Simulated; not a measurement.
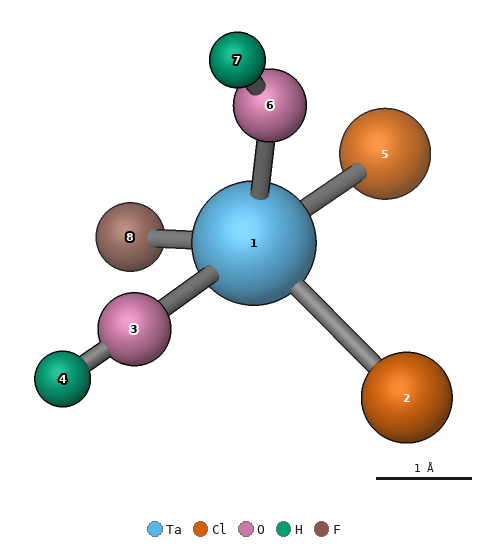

*The input geometry (ball-and-stick view, seen at a tilt; atoms are numbered from 1 in the order of the input). Sticks mark near contacts.*

## Run report: TaH2Cl2O2F, molecular dynamics (part 1 of 3)

TaH2Cl2O2F, computed with RHF/def2-SVP.

It belongs to a series of runs on one base structure; here: dynamics from the last frame of an earlier run. Figures and captions count atoms from 1; the log counts them from 0 in places.

**The program's output**
```
Engine: dft, aarch64-unknown-linux-gnu
Functional definition: HF
  exchange = exact_x
  correlation = 0
1220 factors; integrals over basis functions are off by at most 3.3e-4 eV
mean field evaluation 1: about -33340.3057 eV, gradient 6.1e1 eV
mean field evaluation 2: about -33340.4713 eV, gradient 6.2e1 eV
mean field evaluation 4: about -33347.7590 eV, gradient 3.6e0 eV
mean field evaluation 8: about -33347.8259 eV, gradient 3.1e-1 eV
mean field -33347.82640754 eV, -1225.5100165084 hartree, gradient 1.0e-5 eV, S^2 0.000000; 0 other end points of the search recorded, 0 dependent functions left out
the calculation of the forces begins
reference -33347.82640754 eV, -1225.5100165084 hartree; 37, 37 occupied and 83, 83 virtual orbitals, 1220 factors
md step     0: t =     0.00 fs  T =   100.0 K  F+E_penalty+E_count = -33347.82640754 eV  E_kin = 0.077556 eV  conserved = -33347.74885154 eV  (45 SCF iters)
these checks for a lower state are left out or cut short: starts, cluster_reference, orbital_swaps, neighbouring_geometries, increment
1220 factors; integrals over basis functions are off by at most 3.3e-4 eV
mean field evaluation 16: about -33347.5183 eV, gradient 3.9e0 eV
mean field -33347.82431159 eV, -1225.5099394837 hartree, gradient 1.7e-5 eV, S^2 0.000000; 0 other end points of the search recorded, 0 dependent functions left out
the calculation of the forces begins
reference -33347.82431159 eV, -1225.5099394837 hartree; 37, 37 occupied and 83, 83 virtual orbitals, 1220 factors
md step     1: t =     0.50 fs  T =    97.3 K  F+E_penalty+E_count = -33347.82431159 eV  E_kin = 0.075479 eV  conserved = -33347.74883301 eV  (40 SCF iters)
[... from here on the SCF iterations and repeated set-up lines of each step are left out, up to the last step ...]
md step     2: t =     1.00 fs  T =    92.6 K  F+E_penalty+E_count = -33347.82059185 eV  E_kin = 0.071807 eV  conserved = -33347.74878519 eV  (40 SCF iters)
md step     3: t =     1.50 fs  T =    86.8 K  F+E_penalty+E_count = -33347.81600294 eV  E_kin = 0.067281 eV  conserved = -33347.74872170 eV  (40 SCF iters)
md step     4: t =     2.00 fs  T =    81.1 K  F+E_penalty+E_count = -33347.81153960 eV  E_kin = 0.062876 eV  conserved = -33347.74866339 eV  (40 SCF iters)
md step     5: t =     2.50 fs  T =    76.7 K  F+E_penalty+E_count = -33347.80811023 eV  E_kin = 0.059479 eV  conserved = -33347.74863135 eV  (40 SCF iters)
md step     6: t =     3.00 fs  T =    74.2 K  F+E_penalty+E_count = -33347.80621156 eV  E_kin = 0.057574 eV  conserved = -33347.74863801 eV  (40 SCF iters)
md step     7: t =     3.50 fs  T =    73.6 K  F+E_penalty+E_count = -33347.80573861 eV  E_kin = 0.057058 eV  conserved = -33347.74868108 eV  (40 SCF iters)
md step     8: t =     4.00 fs  T =    73.9 K  F+E_penalty+E_count = -33347.80602151 eV  E_kin = 0.057278 eV  conserved = -33347.74874377 eV  (40 SCF iters)
md step     9: t =     4.50 fs  T =    73.9 K  F+E_penalty+E_count = -33347.80608435 eV  E_kin = 0.057282 eV  conserved = -33347.74880193 eV  (40 SCF iters)
md step    10: t =     5.00 fs  T =    72.4 K  F+E_penalty+E_count = -33347.80501939 eV  E_kin = 0.056186 eV  conserved = -33347.74883374 eV  (40 SCF iters)
md step    11: t =     5.50 fs  T =    69.0 K  F+E_penalty+E_count = -33347.80232457 eV  E_kin = 0.053496 eV  conserved = -33347.74882830 eV  (40 SCF iters)
md step    12: t =     6.00 fs  T =    63.6 K  F+E_penalty+E_count = -33347.79807626 eV  E_kin = 0.049288 eV  conserved = -33347.74878849 eV  (40 SCF iters)
md step    13: t =     6.50 fs  T =    56.9 K  F+E_penalty+E_count = -33347.79288891 eV  E_kin = 0.044160 eV  conserved = -33347.74872847 eV  (41 SCF iters)
md step    14: t =     7.00 fs  T =    50.3 K  F+E_penalty+E_count = -33347.78769703 eV  E_kin = 0.039029 eV  conserved = -33347.74866779 eV  (40 SCF iters)
md step    15: t =     7.50 fs  T =    44.9 K  F+E_penalty+E_count = -33347.78345074 eV  E_kin = 0.034826 eV  conserved = -33347.74862454 eV  (40 SCF iters)
md step    16: t =     8.00 fs  T =    41.5 K  F+E_penalty+E_count = -33347.78083088 eV  E_kin = 0.032221 eV  conserved = -33347.74861011 eV  (41 SCF iters)
md step    17: t =     8.50 fs  T =    40.5 K  F+E_penalty+E_count = -33347.78006706 eV  E_kin = 0.031440 eV  conserved = -33347.74862682 eV  (40 SCF iters)
md step    18: t =     9.00 fs  T =    41.6 K  F+E_penalty+E_count = -33347.78089864 eV  E_kin = 0.032230 eV  conserved = -33347.74866824 eV  (40 SCF iters)
md step    19: t =     9.50 fs  T =    43.8 K  F+E_penalty+E_count = -33347.78267426 eV  E_kin = 0.033953 eV  conserved = -33347.74872174 eV  (40 SCF iters)
md step    20: t =    10.00 fs  T =    46.1 K  F+E_penalty+E_count = -33347.78455200 eV  E_kin = 0.035780 eV  conserved = -33347.74877183 eV  (40 SCF iters)
md step    21: t =    10.50 fs  T =    47.6 K  F+E_penalty+E_count = -33347.78574616 eV  E_kin = 0.036942 eV  conserved = -33347.74880373 eV  (41 SCF iters)
md step    22: t =    11.00 fs  T =    47.6 K  F+E_penalty+E_count = -33347.78576180 eV  E_kin = 0.036955 eV  conserved = -33347.74880698 eV  (39 SCF iters)
md step    23: t =    11.50 fs  T =    46.1 K  F+E_penalty+E_count = -33347.78455860 eV  E_kin = 0.035780 eV  conserved = -33347.74877873 eV  (40 SCF iters)
md step    24: t =    12.00 fs  T =    43.7 K  F+E_penalty+E_count = -33347.78259157 eV  E_kin = 0.033866 eV  conserved = -33347.74872595 eV  (41 SCF iters)
md step    25: t =    12.50 fs  T =    41.3 K  F+E_penalty+E_count = -33347.78069610 eV  E_kin = 0.032031 eV  conserved = -33347.74866508 eV  (40 SCF iters)
md step    26: t =    13.00 fs  T =    40.2 K  F+E_penalty+E_count = -33347.77982752 eV  E_kin = 0.031210 eV  conserved = -33347.74861760 eV  (40 SCF iters)
md step    27: t =    13.50 fs  T =    41.4 K  F+E_penalty+E_count = -33347.78072619 eV  E_kin = 0.032124 eV  conserved = -33347.74860218 eV  (40 SCF iters)
md step    28: t =    14.00 fs  T =    45.1 K  F+E_penalty+E_count = -33347.78362990 eV  E_kin = 0.035003 eV  conserved = -33347.74862645 eV  (41 SCF iters)
md step    29: t =    14.50 fs  T =    50.9 K  F+E_penalty+E_count = -33347.78815792 eV  E_kin = 0.039475 eV  conserved = -33347.74868286 eV  (40 SCF iters)
md step    30: t =    15.00 fs  T =    57.6 K  F+E_penalty+E_count = -33347.79342867 eV  E_kin = 0.044677 eV  conserved = -33347.74875140 eV  (40 SCF iters)
md step    31: t =    15.50 fs  T =    63.9 K  F+E_penalty+E_count = -33347.79836962 eV  E_kin = 0.049562 eV  conserved = -33347.74880776 eV  (40 SCF iters)
md step    32: t =    16.00 fs  T =    68.7 K  F+E_penalty+E_count = -33347.80209344 eV  E_kin = 0.053260 eV  conserved = -33347.74883321 eV  (40 SCF iters)
md step    33: t =    16.50 fs  T =    71.4 K  F+E_penalty+E_count = -33347.80419054 eV  E_kin = 0.055369 eV  conserved = -33347.74882116 eV  (40 SCF iters)
md step    34: t =    17.00 fs  T =    72.3 K  F+E_penalty+E_count = -33347.80483536 eV  E_kin = 0.056057 eV  conserved = -33347.74877836 eV  (40 SCF iters)
md step    35: t =    17.50 fs  T =    72.2 K  F+E_penalty+E_count = -33347.80468552 eV  E_kin = 0.055964 eV  conserved = -33347.74872113 eV  (41 SCF iters)
md step    36: t =    18.00 fs  T =    72.2 K  F+E_penalty+E_count = -33347.80462968 eV  E_kin = 0.055961 eV  conserved = -33347.74866901 eV  (41 SCF iters)
md step    37: t =    18.50 fs  T =    73.3 K  F+E_penalty+E_count = -33347.80548213 eV  E_kin = 0.056844 eV  conserved = -33347.74863834 eV  (40 SCF iters)
md step    38: t =    19.00 fs  T =    76.2 K  F+E_penalty+E_count = -33347.80772451 eV  E_kin = 0.059087 eV  conserved = -33347.74863780 eV  (40 SCF iters)
md step    39: t =    19.50 fs  T =    80.8 K  F+E_penalty+E_count = -33347.81136593 eV  E_kin = 0.062699 eV  conserved = -33347.74866705 eV  (40 SCF iters)
md step    40: t =    20.00 fs  T =    86.7 K  F+E_penalty+E_count = -33347.81594744 eV  E_kin = 0.067230 eV  conserved = -33347.74871742 eV  (40 SCF iters)
md step    41: t =    20.50 fs  T =    92.7 K  F+E_penalty+E_count = -33347.82067747 eV  E_kin = 0.071903 eV  conserved = -33347.74877491 eV  (41 SCF iters)
md step    42: t =    21.00 fs  T =    97.8 K  F+E_penalty+E_count = -33347.82465414 eV  E_kin = 0.075831 eV  conserved = -33347.74882359 eV  (39 SCF iters)
md step    43: t =    21.50 fs  T =   100.9 K  F+E_penalty+E_count = -33347.82711875 eV  E_kin = 0.078269 eV  conserved = -33347.74884931 eV  (41 SCF iters)
md step    44: t =    22.00 fs  T =   101.7 K  F+E_penalty+E_count = -33347.82767973 eV  E_kin = 0.078836 eV  conserved = -33347.74884329 eV  (41 SCF iters)
md step    45: t =    22.50 fs  T =   100.1 K  F+E_penalty+E_count = -33347.82644750 eV  E_kin = 0.077642 eV  conserved = -33347.74880556 eV  (40 SCF iters)
md step    46: t =    23.00 fs  T =    97.1 K  F+E_penalty+E_count = -33347.82402889 eV  E_kin = 0.075282 eV  conserved = -33347.74874657 eV  (40 SCF iters)
md step    47: t =    23.50 fs  T =    93.7 K  F+E_penalty+E_count = -33347.82135796 eV  E_kin = 0.072672 eV  conserved = -33347.74868558 eV  (41 SCF iters)
md step    48: t =    24.00 fs  T =    91.2 K  F+E_penalty+E_count = -33347.81939231 eV  E_kin = 0.070748 eV  conserved = -33347.74864446 eV  (40 SCF iters)
md step    49: t =    24.50 fs  T =    90.4 K  F+E_penalty+E_count = -33347.81877022 eV  E_kin = 0.070130 eV  conserved = -33347.74864003 eV  (40 SCF iters)
md step    50: t =    25.00 fs  T =    91.4 K  F+E_penalty+E_count = -33347.81955886 eV  E_kin = 0.070884 eV  conserved = -33347.74867489 eV  (41 SCF iters)
md step    51: t =    25.50 fs  T =    93.5 K  F+E_penalty+E_count = -33347.82121388 eV  E_kin = 0.072478 eV  conserved = -33347.74873632 eV  (41 SCF iters)
md step    52: t =    26.00 fs  T =    95.4 K  F+E_penalty+E_count = -33347.82277654 eV  E_kin = 0.073975 eV  conserved = -33347.74880107 eV  (40 SCF iters)
md step    53: t =    26.50 fs  T =    95.9 K  F+E_penalty+E_count = -33347.82323291 eV  E_kin = 0.074388 eV  conserved = -33347.74884509 eV  (40 SCF iters)
md step    54: t =    27.00 fs  T =    94.2 K  F+E_penalty+E_count = -33347.82188695 eV  E_kin = 0.073034 eV  conserved = -33347.74885298 eV  (41 SCF iters)
md step    55: t =    27.50 fs  T =    90.0 K  F+E_penalty+E_count = -33347.81860254 eV  E_kin = 0.069780 eV  conserved = -33347.74882300 eV  (41 SCF iters)
md step    56: t =    28.00 fs  T =    83.9 K  F+E_penalty+E_count = -33347.81383564 eV  E_kin = 0.065069 eV  conserved = -33347.74876624 eV  (40 SCF iters)
md step    57: t =    28.50 fs  T =    77.1 K  F+E_penalty+E_count = -33347.80846508 eV  E_kin = 0.059763 eV  conserved = -33347.74870159 eV  (41 SCF iters)
md step    58: t =    29.00 fs  T =    70.7 K  F+E_penalty+E_count = -33347.80349930 eV  E_kin = 0.054850 eV  conserved = -33347.74864915 eV  (40 SCF iters)
md step    59: t =    29.50 fs  T =    65.9 K  F+E_penalty+E_count = -33347.79976384 eV  E_kin = 0.051141 eV  conserved = -33347.74862281 eV  (40 SCF iters)
md step    60: t =    30.00 fs  T =    63.2 K  F+E_penalty+E_count = -33347.79767127 eV  E_kin = 0.049042 eV  conserved = -33347.74862921 eV  (40 SCF iters)
md step    61: t =    30.50 fs  T =    62.5 K  F+E_penalty+E_count = -33347.79712382 eV  E_kin = 0.048459 eV  conserved = -33347.74866437 eV  (40 SCF iters)
md step    62: t =    31.00 fs  T =    63.0 K  F+E_penalty+E_count = -33347.79757100 eV  E_kin = 0.048854 eV  conserved = -33347.74871690 eV  (46 SCF iters)
md step    63: t =    31.50 fs  T =    63.7 K  F+E_penalty+E_count = -33347.79818977 eV  E_kin = 0.049419 eV  conserved = -33347.74877085 eV  (41 SCF iters)
md step    64: t =    32.00 fs  T =    63.6 K  F+E_penalty+E_count = -33347.79813777 eV  E_kin = 0.049328 eV  conserved = -33347.74880967 eV  (40 SCF iters)
md step    65: t =    32.50 fs  T =    61.9 K  F+E_penalty+E_count = -33347.79681596 eV  E_kin = 0.047996 eV  conserved = -33347.74882025 eV  (40 SCF iters)
md step    66: t =    33.00 fs  T =    58.4 K  F+E_penalty+E_count = -33347.79407407 eV  E_kin = 0.045277 eV  conserved = -33347.74879692 eV  (40 SCF iters)
md step    67: t =    33.50 fs  T =    53.6 K  F+E_penalty+E_count = -33347.79029534 eV  E_kin = 0.041551 eV  conserved = -33347.74874447 eV  (40 SCF iters)
md step    68: t =    34.00 fs  T =    48.5 K  F+E_penalty+E_count = -33347.78631559 eV  E_kin = 0.037637 eV  conserved = -33347.74867854 eV  (40 SCF iters)
md step    69: t =    34.50 fs  T =    44.6 K  F+E_penalty+E_count = -33347.78317391 eV  E_kin = 0.034552 eV  conserved = -33347.74862173 eV  (40 SCF iters)
md step    70: t =    35.00 fs  T =    42.8 K  F+E_penalty+E_count = -33347.78175903 eV  E_kin = 0.033163 eV  conserved = -33347.74859567 eV  (28 SCF iters)
md step    71: t =    35.50 fs  T =    43.7 K  F+E_penalty+E_count = -33347.78247616 eV  E_kin = 0.033865 eV  conserved = -33347.74861151 eV  (28 SCF iters)
md step    72: t =    36.00 fs  T =    46.9 K  F+E_penalty+E_count = -33347.78507642 eV  E_kin = 0.036412 eV  conserved = -33347.74866440 eV  (30 SCF iters)
md step    73: t =    36.50 fs  T =    51.6 K  F+E_penalty+E_count = -33347.78873329 eV  E_kin = 0.039998 eV  conserved = -33347.74873493 eV  (40 SCF iters)
md step    74: t =    37.00 fs  T =    56.1 K  F+E_penalty+E_count = -33347.79234258 eV  E_kin = 0.043545 eV  conserved = -33347.74879733 eV  (40 SCF iters)
md step    75: t =    37.50 fs  T =    59.4 K  F+E_penalty+E_count = -33347.79492147 eV  E_kin = 0.046091 eV  conserved = -33347.74883008 eV  (40 SCF iters)
md step    76: t =    38.00 fs  T =    60.8 K  F+E_penalty+E_count = -33347.79594459 eV  E_kin = 0.047121 eV  conserved = -33347.74882366 eV  (41 SCF iters)
md step    77: t =    38.50 fs  T =    60.2 K  F+E_penalty+E_count = -33347.79549576 eV  E_kin = 0.046713 eV  conserved = -33347.74878289 eV  (40 SCF iters)
md step    78: t =    39.00 fs  T =    58.6 K  F+E_penalty+E_count = -33347.79419789 eV  E_kin = 0.045474 eV  conserved = -33347.74872366 eV  (41 SCF iters)
md step    79: t =    39.50 fs  T =    57.1 K  F+E_penalty+E_count = -33347.79296887 eV  E_kin = 0.044302 eV  conserved = -33347.74866670 eV  (40 SCF iters)
md step    80: t =    40.00 fs  T =    56.8 K  F+E_penalty+E_count = -33347.79270038 eV  E_kin = 0.044071 eV  conserved = -33347.74862977 eV  (41 SCF iters)
md step    81: t =    40.50 fs  T =    58.5 K  F+E_penalty+E_count = -33347.79397124 eV  E_kin = 0.045347 eV  conserved = -33347.74862402 eV  (40 SCF iters)
md step    82: t =    41.00 fs  T =    62.2 K  F+E_penalty+E_count = -33347.79687239 eV  E_kin = 0.048222 eV  conserved = -33347.74865062 eV  (40 SCF iters)
md step    83: t =    41.50 fs  T =    67.4 K  F+E_penalty+E_count = -33347.80098628 eV  E_kin = 0.052285 eV  conserved = -33347.74870158 eV  (41 SCF iters)
md step    84: t =    42.00 fs  T =    73.2 K  F+E_penalty+E_count = -33347.80551180 eV  E_kin = 0.056749 eV  conserved = -33347.74876243 eV  (40 SCF iters)
md step    85: t =    42.50 fs  T =    78.2 K  F+E_penalty+E_count = -33347.80949348 eV  E_kin = 0.060677 eV  conserved = -33347.74881601 eV  (41 SCF iters)
md step    86: t =    43.00 fs  T =    81.6 K  F+E_penalty+E_count = -33347.81209403 eV  E_kin = 0.063247 eV  conserved = -33347.74884660 eV  (45 SCF iters)
md step    87: t =    43.50 fs  T =    82.5 K  F+E_penalty+E_count = -33347.81284227 eV  E_kin = 0.063998 eV  conserved = -33347.74884423 eV  (40 SCF iters)
md step    88: t =    44.00 fs  T =    81.2 K  F+E_penalty+E_count = -33347.81178862 eV  E_kin = 0.062981 eV  conserved = -33347.74880809 eV  (40 SCF iters)
md step    89: t =    44.50 fs  T =    78.3 K  F+E_penalty+E_count = -33347.80951242 eV  E_kin = 0.060764 eV  conserved = -33347.74874851 eV  (40 SCF iters)
md step    90: t =    45.00 fs  T =    75.1 K  F+E_penalty+E_count = -33347.80695486 eV  E_kin = 0.058270 eV  conserved = -33347.74868525 eV  (40 SCF iters)
md step    91: t =    45.50 fs  T =    72.8 K  F+E_penalty+E_count = -33347.80510793 eV  E_kin = 0.056467 eV  conserved = -33347.74864134 eV  (40 SCF iters)
md step    92: t =    46.00 fs  T =    72.2 K  F+E_penalty+E_count = -33347.80465586 eV  E_kin = 0.056022 eV  conserved = -33347.74863423 eV  (40 SCF iters)
md step    93: t =    46.50 fs  T =    73.5 K  F+E_penalty+E_count = -33347.80570760 eV  E_kin = 0.057040 eV  conserved = -33347.74866768 eV  (41 SCF iters)
md step    94: t =    47.00 fs  T =    76.1 K  F+E_penalty+E_count = -33347.80774001 eV  E_kin = 0.059010 eV  conserved = -33347.74872955 eV  (40 SCF iters)
md step    95: t =    47.50 fs  T =    78.6 K  F+E_penalty+E_count = -33347.80978579 eV  E_kin = 0.060989 eV  conserved = -33347.74879671 eV  (40 SCF iters)
md step    96: t =    48.00 fs  T =    79.9 K  F+E_penalty+E_count = -33347.81079111 eV  E_kin = 0.061946 eV  conserved = -33347.74884470 eV  (40 SCF iters)
md step    97: t =    48.50 fs  T =    78.8 K  F+E_penalty+E_count = -33347.80999574 eV  E_kin = 0.061139 eV  conserved = -33347.74885719 eV  (41 SCF iters)
md step    98: t =    49.00 fs  T =    75.2 K  F+E_penalty+E_count = -33347.80718954 eV  E_kin = 0.058358 eV  conserved = -33347.74883131 eV  (41 SCF iters)
md step    99: t =    49.50 fs  T =    69.6 K  F+E_penalty+E_count = -33347.80276266 eV  E_kin = 0.053986 eV  conserved = -33347.74877706 eV  (41 SCF iters)
md step   100: t =    50.00 fs  T =    63.0 K  F+E_penalty+E_count = -33347.79755315 eV  E_kin = 0.048840 eV  conserved = -33347.74871273 eV  (40 SCF iters)
md step   101: t =    50.50 fs  T =    56.6 K  F+E_penalty+E_count = -33347.79256319 eV  E_kin = 0.043905 eV  conserved = -33347.74865819 eV  (40 SCF iters)
md step   102: t =    51.00 fs  T =    51.6 K  F+E_penalty+E_count = -33347.78864705 eV  E_kin = 0.040018 eV  conserved = -33347.74862892 eV  (41 SCF iters)
```

Time and hardware: the run behind this (8 atoms in its input) needed 6.3 min on 2 threads of Arm Neoverse V1, with a peak memory of 0.28 GiB. Launch command: `dft run input.yaml --threads 2 --pin off --max-ram 3072MiB --backend cpu --events-out ev --progress --plain --runs-dir out`. The host was shared with other jobs. The program was a development build.
